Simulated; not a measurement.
CH3BF2O2: molecular dynamics (part 1 of 4)

- system: CH3BF2O2
- method: RKS PBE0/def2-SVP

It belongs to a series of runs on one base structure; here: dynamics from the highest image of the converged band. Figures and captions count atoms from 1; the log counts them from 0 in places.

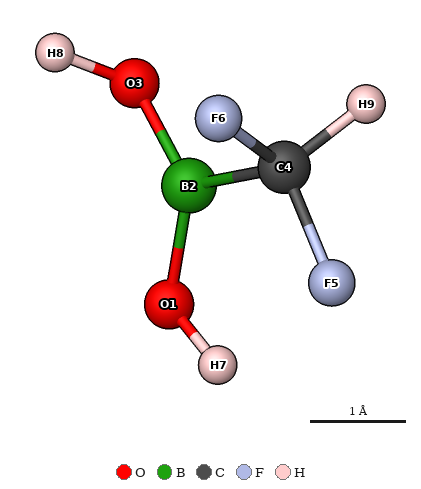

**Figure 1.** The input geometry (ball-and-stick view, seen at a tilt; atoms are numbered from 1 in the order of the input). Bond lengths as drawn: B–C 1.61 Å, B–O 1.35 to 1.36 Å, C–F 1.36 to 1.37 Å, C–H 1.11 Å and H–O 0.96 to 0.97 Å.

The input
```yaml
crystal:
  periodic: [false, false, false]
  atoms:
    - { symbol: O, position_ang: [1.183233, -0.743206, -0.973603] }
    - { symbol: B, position_ang: [0.17545, -0.610731, -0.091019] }
    - { symbol: O, position_ang: [-0.27121, -1.667829, 0.640023] }
    - { symbol: C, position_ang: [-0.531876, 0.83039, 0.035453] }
    - { symbol: F, position_ang: [0.045162, 1.709406, -0.844747] }
    - { symbol: F, position_ang: [-0.335378, 1.317852, 1.29283] }
    - { symbol: H, position_ang: [1.34623, 0.092765, -1.43147] }
    - { symbol: H, position_ang: [0.097052, -1.810264, 1.514215] }
    - { symbol: H, position_ang: [-1.620163, 0.835318, -0.158881] }
basis:
  gaussian: { orbitals: def2-SVP }
hamiltonian:
  xc: pbe0
md:
  timestep: 0.5
  n_steps: 200
  ensemble: nve
  temperature: 300.0
  initial_velocities: maxwell_boltzmann
  seed: 4758
```

Run as:
```bash
dft run input.yaml --threads 2 --pin off --max-ram 3072MiB --backend cpu --events-out ev --progress --plain --runs-dir out
```

Output
```
Engine: dft, aarch64-unknown-linux-gnu
Functional definition: PBE0
  parameter a = 0.25
  parameter kappa = 0.804
  parameter beta = 0.06672455060314922
  exchange = (1 - a)*pbe_x(kappa = kappa, mu = beta*pi^2/3) + a*exact_x
  correlation = pbe_c(beta = beta)
1057 factors; integrals over basis functions are off by at most 3.1e-4 eV
mean field evaluation 1: about -11266.2363 eV, gradient 6.0e1 eV
mean field evaluation 2: about -11260.8852 eV, gradient 8.2e1 eV
mean field evaluation 4: about -11272.1309 eV, gradient 2.1e0 eV
mean field evaluation 8: about -11272.1985 eV, gradient 8.7e-2 eV
mean field evaluation 16: about -11272.1985 eV, gradient 3.4e-5 eV
mean field -11272.19847748 eV, -414.2456534770 hartree, gradient 3.4e-5 eV, S^2 0.000000; 0 other end points of the search recorded, 0 dependent functions left out
the calculation of the forces begins
reference -11272.19849731 eV, -414.2456542056 hartree; 24, 24 occupied and 75, 75 virtual orbitals, 1057 factors
md step     0: t =     0.00 fs  T =   300.0 K  F+E_penalty+E_count = -11272.19847748 eV  E_kin = 0.271446 eV  conserved = -11271.92703149 eV  (27 SCF iters)
these checks for a lower state are left out or cut short: starts, cluster_reference, orbital_swaps, neighbouring_geometries, increment
1057 factors; integrals over basis functions are off by at most 2.9e-4 eV
mean field -11272.19362617 eV, -414.2454751944 hartree, gradient 9.8e-6 eV, S^2 0.000000; 0 other end points of the search recorded, 0 dependent functions left out
the calculation of the forces begins
reference -11272.19364600 eV, -414.2454759232 hartree; 24, 24 occupied and 75, 75 virtual orbitals, 1057 factors
md step     1: t =     0.50 fs  T =   294.7 K  F+E_penalty+E_count = -11272.19362617 eV  E_kin = 0.266632 eV  conserved = -11271.92699428 eV  (31 SCF iters)
[... from here on the SCF iterations and repeated set-up lines of each step are left out, up to the last step ...]
md step     2: t =     1.00 fs  T =   280.3 K  F+E_penalty+E_count = -11272.18045385 eV  E_kin = 0.253658 eV  conserved = -11271.92679563 eV  (31 SCF iters)
md step     3: t =     1.50 fs  T =   260.5 K  F+E_penalty+E_count = -11272.16221101 eV  E_kin = 0.235721 eV  conserved = -11271.92649049 eV  (31 SCF iters)
md step     4: t =     2.00 fs  T =   240.4 K  F+E_penalty+E_count = -11272.14371358 eV  E_kin = 0.217513 eV  conserved = -11271.92620096 eV  (32 SCF iters)
md step     5: t =     2.50 fs  T =   224.8 K  F+E_penalty+E_count = -11272.12946320 eV  E_kin = 0.203404 eV  conserved = -11271.92605942 eV  (31 SCF iters)
md step     6: t =     3.00 fs  T =   216.1 K  F+E_penalty+E_count = -11272.12165668 eV  E_kin = 0.195530 eV  conserved = -11271.92612698 eV  (32 SCF iters)
md step     7: t =     3.50 fs  T =   213.2 K  F+E_penalty+E_count = -11272.11927471 eV  E_kin = 0.192923 eV  conserved = -11271.92635193 eV  (32 SCF iters)
md step     8: t =     4.00 fs  T =   212.5 K  F+E_penalty+E_count = -11272.11884294 eV  E_kin = 0.192235 eV  conserved = -11271.92660800 eV  (32 SCF iters)
md step     9: t =     4.50 fs  T =   209.5 K  F+E_penalty+E_count = -11272.11633009 eV  E_kin = 0.189556 eV  conserved = -11271.92677410 eV  (32 SCF iters)
md step    10: t =     5.00 fs  T =   201.4 K  F+E_penalty+E_count = -11272.10900750 eV  E_kin = 0.182214 eV  conserved = -11271.92679392 eV  (32 SCF iters)
md step    11: t =     5.50 fs  T =   187.5 K  F+E_penalty+E_count = -11272.09637127 eV  E_kin = 0.169689 eV  conserved = -11271.92668206 eV  (32 SCF iters)
md step    12: t =     6.00 fs  T =   169.6 K  F+E_penalty+E_count = -11272.07998856 eV  E_kin = 0.153494 eV  conserved = -11271.92649412 eV  (31 SCF iters)
md step    13: t =     6.50 fs  T =   150.7 K  F+E_penalty+E_count = -11272.06267841 eV  E_kin = 0.136385 eV  conserved = -11271.92629336 eV  (25 SCF iters)
md step    14: t =     7.00 fs  T =   134.2 K  F+E_penalty+E_count = -11272.04753520 eV  E_kin = 0.121406 eV  conserved = -11271.92612900 eV  (23 SCF iters)
md step    15: t =     7.50 fs  T =   122.8 K  F+E_penalty+E_count = -11272.03713128 eV  E_kin = 0.111100 eV  conserved = -11271.92603142 eV  (24 SCF iters)
md step    16: t =     8.00 fs  T =   118.3 K  F+E_penalty+E_count = -11272.03300984 eV  E_kin = 0.106996 eV  conserved = -11271.92601373 eV  (23 SCF iters)
md step    17: t =     8.50 fs  T =   120.9 K  F+E_penalty+E_count = -11272.03545107 eV  E_kin = 0.109374 eV  conserved = -11271.92607690 eV  (23 SCF iters)
md step    18: t =     9.00 fs  T =   129.6 K  F+E_penalty+E_count = -11272.04344856 eV  E_kin = 0.117236 eV  conserved = -11271.92621229 eV  (28 SCF iters)
md step    19: t =     9.50 fs  T =   142.0 K  F+E_penalty+E_count = -11272.05485989 eV  E_kin = 0.128460 eV  conserved = -11271.92639989 eV  (24 SCF iters)
md step    20: t =    10.00 fs  T =   154.9 K  F+E_penalty+E_count = -11272.06674826 eV  E_kin = 0.140143 eV  conserved = -11271.92660510 eV  (32 SCF iters)
md step    21: t =    10.50 fs  T =   164.9 K  F+E_penalty+E_count = -11272.07596177 eV  E_kin = 0.149186 eV  conserved = -11271.92677596 eV  (32 SCF iters)
md step    22: t =    11.00 fs  T =   169.2 K  F+E_penalty+E_count = -11272.07996473 eV  E_kin = 0.153114 eV  conserved = -11271.92685084 eV  (32 SCF iters)
md step    23: t =    11.50 fs  T =   166.9 K  F+E_penalty+E_count = -11272.07778245 eV  E_kin = 0.151001 eV  conserved = -11271.92678141 eV  (31 SCF iters)
md step    24: t =    12.00 fs  T =   159.3 K  F+E_penalty+E_count = -11272.07069147 eV  E_kin = 0.144123 eV  conserved = -11271.92656884 eV  (31 SCF iters)
md step    25: t =    12.50 fs  T =   150.1 K  F+E_penalty+E_count = -11272.06213095 eV  E_kin = 0.135843 eV  conserved = -11271.92628776 eV  (32 SCF iters)
md step    26: t =    13.00 fs  T =   144.2 K  F+E_penalty+E_count = -11272.05651202 eV  E_kin = 0.130445 eV  conserved = -11271.92606732 eV  (31 SCF iters)
md step    27: t =    13.50 fs  T =   145.0 K  F+E_penalty+E_count = -11272.05724915 eV  E_kin = 0.131227 eV  conserved = -11271.92602191 eV  (32 SCF iters)
md step    28: t =    14.00 fs  T =   153.5 K  F+E_penalty+E_count = -11272.06505081 eV  E_kin = 0.138875 eV  conserved = -11271.92617532 eV  (32 SCF iters)
md step    29: t =    14.50 fs  T =   167.0 K  F+E_penalty+E_count = -11272.07756362 eV  E_kin = 0.151119 eV  conserved = -11271.92644454 eV  (31 SCF iters)
md step    30: t =    15.00 fs  T =   181.1 K  F+E_penalty+E_count = -11272.09060376 eV  E_kin = 0.163906 eV  conserved = -11271.92669744 eV  (32 SCF iters)
md step    31: t =    15.50 fs  T =   191.5 K  F+E_penalty+E_count = -11272.10014824 eV  E_kin = 0.173316 eV  conserved = -11271.92683199 eV  (32 SCF iters)
md step    32: t =    16.00 fs  T =   195.7 K  F+E_penalty+E_count = -11272.10392666 eV  E_kin = 0.177110 eV  conserved = -11271.92681636 eV  (32 SCF iters)
md step    33: t =    16.50 fs  T =   193.7 K  F+E_penalty+E_count = -11272.10197754 eV  E_kin = 0.175297 eV  conserved = -11271.92668012 eV  (31 SCF iters)
md step    34: t =    17.00 fs  T =   187.6 K  F+E_penalty+E_count = -11272.09625719 eV  E_kin = 0.169775 eV  conserved = -11271.92648182 eV  (31 SCF iters)
md step    35: t =    17.50 fs  T =   180.7 K  F+E_penalty+E_count = -11272.08976310 eV  E_kin = 0.163482 eV  conserved = -11271.92628071 eV  (32 SCF iters)
md step    36: t =    18.00 fs  T =   176.3 K  F+E_penalty+E_count = -11272.08560500 eV  E_kin = 0.159483 eV  conserved = -11271.92612242 eV  (27 SCF iters)
md step    37: t =    18.50 fs  T =   177.1 K  F+E_penalty+E_count = -11272.08626167 eV  E_kin = 0.160226 eV  conserved = -11271.92603615 eV  (32 SCF iters)
md step    38: t =    19.00 fs  T =   184.6 K  F+E_penalty+E_count = -11272.09309472 eV  E_kin = 0.167059 eV  conserved = -11271.92603565 eV  (32 SCF iters)
md step    39: t =    19.50 fs  T =   198.9 K  F+E_penalty+E_count = -11272.10611706 eV  E_kin = 0.179997 eV  conserved = -11271.92612045 eV  (32 SCF iters)
md step    40: t =    20.00 fs  T =   218.5 K  F+E_penalty+E_count = -11272.12400155 eV  E_kin = 0.197726 eV  conserved = -11271.92627592 eV  (32 SCF iters)
md step    41: t =    20.50 fs  T =   240.8 K  F+E_penalty+E_count = -11272.14432912 eV  E_kin = 0.217857 eV  conserved = -11271.92647260 eV  (32 SCF iters)
md step    42: t =    21.00 fs  T =   262.4 K  F+E_penalty+E_count = -11272.16408506 eV  E_kin = 0.237421 eV  conserved = -11271.92666444 eV  (32 SCF iters)
md step    43: t =    21.50 fs  T =   280.3 K  F+E_penalty+E_count = -11272.18040334 eV  E_kin = 0.253610 eV  conserved = -11271.92679374 eV  (31 SCF iters)
md step    44: t =    22.00 fs  T =   292.5 K  F+E_penalty+E_count = -11272.19147348 eV  E_kin = 0.264669 eV  conserved = -11271.92680441 eV  (31 SCF iters)
md step    45: t =    22.50 fs  T =   299.2 K  F+E_penalty+E_count = -11272.19737465 eV  E_kin = 0.270705 eV  conserved = -11271.92666993 eV  (31 SCF iters)
md step    46: t =    23.00 fs  T =   302.8 K  F+E_penalty+E_count = -11272.20041485 eV  E_kin = 0.273990 eV  conserved = -11271.92642441 eV  (32 SCF iters)
md step    47: t =    23.50 fs  T =   307.7 K  F+E_penalty+E_count = -11272.20453920 eV  E_kin = 0.278370 eV  conserved = -11271.92616942 eV  (31 SCF iters)
md step    48: t =    24.00 fs  T =   318.0 K  F+E_penalty+E_count = -11272.21374614 eV  E_kin = 0.287713 eV  conserved = -11271.92603358 eV  (32 SCF iters)
md step    49: t =    24.50 fs  T =   336.0 K  F+E_penalty+E_count = -11272.23014601 eV  E_kin = 0.304050 eV  conserved = -11271.92609642 eV  (31 SCF iters)
md step    50: t =    25.00 fs  T =   360.8 K  F+E_penalty+E_count = -11272.25278130 eV  E_kin = 0.326448 eV  conserved = -11271.92633341 eV  (31 SCF iters)
md step    51: t =    25.50 fs  T =   388.3 K  F+E_penalty+E_count = -11272.27799603 eV  E_kin = 0.351363 eV  conserved = -11271.92663283 eV  (30 SCF iters)
md step    52: t =    26.00 fs  T =   413.6 K  F+E_penalty+E_count = -11272.30111475 eV  E_kin = 0.374246 eV  conserved = -11271.92686832 eV  (31 SCF iters)
md step    53: t =    26.50 fs  T =   432.6 K  F+E_penalty+E_count = -11272.31837592 eV  E_kin = 0.391410 eV  conserved = -11271.92696600 eV  (31 SCF iters)
md step    54: t =    27.00 fs  T =   443.4 K  F+E_penalty+E_count = -11272.32811744 eV  E_kin = 0.401194 eV  conserved = -11271.92692320 eV  (27 SCF iters)
md step    55: t =    27.50 fs  T =   446.6 K  F+E_penalty+E_count = -11272.33089546 eV  E_kin = 0.404110 eV  conserved = -11271.92678548 eV  (31 SCF iters)
md step    56: t =    28.00 fs  T =   444.5 K  F+E_penalty+E_count = -11272.32883965 eV  E_kin = 0.402228 eV  conserved = -11271.92661200 eV  (30 SCF iters)
md step    57: t =    28.50 fs  T =   440.2 K  F+E_penalty+E_count = -11272.32474578 eV  E_kin = 0.398293 eV  conserved = -11271.92645291 eV  (30 SCF iters)
md step    58: t =    29.00 fs  T =   436.5 K  F+E_penalty+E_count = -11272.32126667 eV  E_kin = 0.394925 eV  conserved = -11271.92634208 eV  (30 SCF iters)
md step    59: t =    29.50 fs  T =   435.5 K  F+E_penalty+E_count = -11272.32034254 eV  E_kin = 0.394045 eV  conserved = -11271.92629782 eV  (30 SCF iters)
md step    60: t =    30.00 fs  T =   438.3 K  F+E_penalty+E_count = -11272.32287045 eV  E_kin = 0.396543 eV  conserved = -11271.92632742 eV  (30 SCF iters)
md step    61: t =    30.50 fs  T =   444.4 K  F+E_penalty+E_count = -11272.32856512 eV  E_kin = 0.402137 eV  conserved = -11271.92642814 eV  (31 SCF iters)
md step    62: t =    31.00 fs  T =   452.5 K  F+E_penalty+E_count = -11272.33599635 eV  E_kin = 0.409411 eV  conserved = -11271.92658573 eV  (30 SCF iters)
md step    63: t =    31.50 fs  T =   459.8 K  F+E_penalty+E_count = -11272.34283231 eV  E_kin = 0.416063 eV  conserved = -11271.92676932 eV  (31 SCF iters)
md step    64: t =    32.00 fs  T =   463.5 K  F+E_penalty+E_count = -11272.34635154 eV  E_kin = 0.419423 eV  conserved = -11271.92692890 eV  (30 SCF iters)
md step    65: t =    32.50 fs  T =   461.1 K  F+E_penalty+E_count = -11272.34424456 eV  E_kin = 0.417243 eV  conserved = -11271.92700182 eV  (31 SCF iters)
md step    66: t =    33.00 fs  T =   451.6 K  F+E_penalty+E_count = -11272.33558417 eV  E_kin = 0.408651 eV  conserved = -11271.92693342 eV  (30 SCF iters)
md step    67: t =    33.50 fs  T =   436.4 K  F+E_penalty+E_count = -11272.32162059 eV  E_kin = 0.394907 eV  conserved = -11271.92671399 eV  (30 SCF iters)
md step    68: t =    34.00 fs  T =   419.4 K  F+E_penalty+E_count = -11272.30586542 eV  E_kin = 0.379458 eV  conserved = -11271.92640777 eV  (30 SCF iters)
md step    69: t =    34.50 fs  T =   405.5 K  F+E_penalty+E_count = -11272.29305834 eV  E_kin = 0.366915 eV  conserved = -11271.92614333 eV  (31 SCF iters)
md step    70: t =    35.00 fs  T =   399.1 K  F+E_penalty+E_count = -11272.28720632 eV  E_kin = 0.361157 eV  conserved = -11271.92604951 eV  (30 SCF iters)
md step    71: t =    35.50 fs  T =   401.7 K  F+E_penalty+E_count = -11272.28966790 eV  E_kin = 0.363496 eV  conserved = -11271.92617183 eV  (30 SCF iters)
md step    72: t =    36.00 fs  T =   411.2 K  F+E_penalty+E_count = -11272.29849001 eV  E_kin = 0.372049 eV  conserved = -11271.92644084 eV  (28 SCF iters)
md step    73: t =    36.50 fs  T =   423.0 K  F+E_penalty+E_count = -11272.30944906 eV  E_kin = 0.382728 eV  conserved = -11271.92672137 eV  (31 SCF iters)
md step    74: t =    37.00 fs  T =   432.3 K  F+E_penalty+E_count = -11272.31808991 eV  E_kin = 0.391193 eV  conserved = -11271.92689647 eV  (31 SCF iters)
md step    75: t =    37.50 fs  T =   436.1 K  F+E_penalty+E_count = -11272.32153362 eV  E_kin = 0.394614 eV  conserved = -11271.92691964 eV  (30 SCF iters)
md step    76: t =    38.00 fs  T =   433.7 K  F+E_penalty+E_count = -11272.31925315 eV  E_kin = 0.392440 eV  conserved = -11271.92681292 eV  (30 SCF iters)
md step    77: t =    38.50 fs  T =   426.8 K  F+E_penalty+E_count = -11272.31279762 eV  E_kin = 0.386164 eV  conserved = -11271.92663398 eV  (30 SCF iters)
md step    78: t =    39.00 fs  T =   418.3 K  F+E_penalty+E_count = -11272.30492374 eV  E_kin = 0.378479 eV  conserved = -11271.92644468 eV  (30 SCF iters)
md step    79: t =    39.50 fs  T =   411.5 K  F+E_penalty+E_count = -11272.29861727 eV  E_kin = 0.372323 eV  conserved = -11271.92629392 eV  (31 SCF iters)
md step    80: t =    40.00 fs  T =   409.0 K  F+E_penalty+E_count = -11272.29629042 eV  E_kin = 0.370077 eV  conserved = -11271.92621323 eV  (31 SCF iters)
md step    81: t =    40.50 fs  T =   412.3 K  F+E_penalty+E_count = -11272.29924651 eV  E_kin = 0.373029 eV  conserved = -11271.92621784 eV  (31 SCF iters)
md step    82: t =    41.00 fs  T =   421.2 K  F+E_penalty+E_count = -11272.30740870 eV  E_kin = 0.381099 eV  conserved = -11271.92630975 eV  (31 SCF iters)
md step    83: t =    41.50 fs  T =   434.1 K  F+E_penalty+E_count = -11272.31928846 eV  E_kin = 0.392812 eV  conserved = -11271.92647611 eV  (32 SCF iters)
md step    84: t =    42.00 fs  T =   448.2 K  F+E_penalty+E_count = -11272.33220376 eV  E_kin = 0.405516 eV  conserved = -11271.92668798 eV  (32 SCF iters)
md step    85: t =    42.50 fs  T =   459.6 K  F+E_penalty+E_count = -11272.34277120 eV  E_kin = 0.415874 eV  conserved = -11271.92689769 eV  (31 SCF iters)
md step    86: t =    43.00 fs  T =   464.9 K  F+E_penalty+E_count = -11272.34768803 eV  E_kin = 0.420645 eV  conserved = -11271.92704271 eV  (32 SCF iters)
md step    87: t =    43.50 fs  T =   461.6 K  F+E_penalty+E_count = -11272.34472541 eV  E_kin = 0.417664 eV  conserved = -11271.92706097 eV  (32 SCF iters)
md step    88: t =    44.00 fs  T =   449.5 K  F+E_penalty+E_count = -11272.33367605 eV  E_kin = 0.406756 eV  conserved = -11271.92692003 eV  (32 SCF iters)
md step    89: t =    44.50 fs  T =   431.2 K  F+E_penalty+E_count = -11272.31680140 eV  E_kin = 0.390151 eV  conserved = -11271.92665083 eV  (31 SCF iters)
md step    90: t =    45.00 fs  T =   411.1 K  F+E_penalty+E_count = -11272.29829742 eV  E_kin = 0.371940 eV  conserved = -11271.92635694 eV  (30 SCF iters)
md step    91: t =    45.50 fs  T =   394.0 K  F+E_penalty+E_count = -11272.28268185 eV  E_kin = 0.356507 eV  conserved = -11271.92617479 eV  (27 SCF iters)
md step    92: t =    46.00 fs  T =   383.0 K  F+E_penalty+E_count = -11272.27273444 eV  E_kin = 0.346541 eV  conserved = -11271.92619359 eV  (30 SCF iters)
md step    93: t =    46.50 fs  T =   377.7 K  F+E_penalty+E_count = -11272.26816288 eV  E_kin = 0.341767 eV  conserved = -11271.92639543 eV  (30 SCF iters)
md step    94: t =    47.00 fs  T =   374.9 K  F+E_penalty+E_count = -11272.26586096 eV  E_kin = 0.339193 eV  conserved = -11271.92666826 eV  (30 SCF iters)
md step    95: t =    47.50 fs  T =   369.9 K  F+E_penalty+E_count = -11272.26157377 eV  E_kin = 0.334694 eV  conserved = -11271.92688025 eV  (30 SCF iters)
md step    96: t =    48.00 fs  T =   359.1 K  F+E_penalty+E_count = -11272.25189668 eV  E_kin = 0.324946 eV  conserved = -11271.92695109 eV  (30 SCF iters)
md step    97: t =    48.50 fs  T =   341.1 K  F+E_penalty+E_count = -11272.23554397 eV  E_kin = 0.308669 eV  conserved = -11271.92687481 eV  (30 SCF iters)
md step    98: t =    49.00 fs  T =   317.0 K  F+E_penalty+E_count = -11272.21351156 eV  E_kin = 0.286814 eV  conserved = -11271.92669733 eV  (30 SCF iters)
md step    99: t =    49.50 fs  T =   289.5 K  F+E_penalty+E_count = -11272.18842336 eV  E_kin = 0.261942 eV  conserved = -11271.92648112 eV  (30 SCF iters)
md step   100: t =    50.00 fs  T =   262.3 K  F+E_penalty+E_count = -11272.16358010 eV  E_kin = 0.237300 eV  conserved = -11271.92627995 eV  (31 SCF iters)
md step   101: t =    50.50 fs  T =   238.7 K  F+E_penalty+E_count = -11272.14210647 eV  E_kin = 0.215977 eV  conserved = -11271.92612965 eV  (31 SCF iters)
md step   102: t =    51.00 fs  T =   221.4 K  F+E_penalty+E_count = -11272.12636344 eV  E_kin = 0.200315 eV  conserved = -11271.92604859 eV  (31 SCF iters)
md step   103: t =    51.50 fs  T =   211.7 K  F+E_penalty+E_count = -11272.11762868 eV  E_kin = 0.191585 eV  conserved = -11271.92604331 eV  (32 SCF iters)
md step   104: t =    52.00 fs  T =   209.8 K  F+E_penalty+E_count = -11272.11597746 eV  E_kin = 0.189865 eV  conserved = -11271.92611223 eV  (31 SCF iters)
md step   105: t =    52.50 fs  T =   214.5 K  F+E_penalty+E_count = -11272.12031094 eV  E_kin = 0.194065 eV  conserved = -11271.92624553 eV  (32 SCF iters)
md step   106: t =    53.00 fs  T =   223.4 K  F+E_penalty+E_count = -11272.12853279 eV  E_kin = 0.202112 eV  conserved = -11271.92642112 eV  (32 SCF iters)
```

The PBE0/def2-SVP dynamics run behind this (9 atoms in its input) took 6.4 min (wall time) on 2 threads of Arm Neoverse V2, with a peak memory of 0.2 GiB. The host was shared with other jobs. The program was a development build.
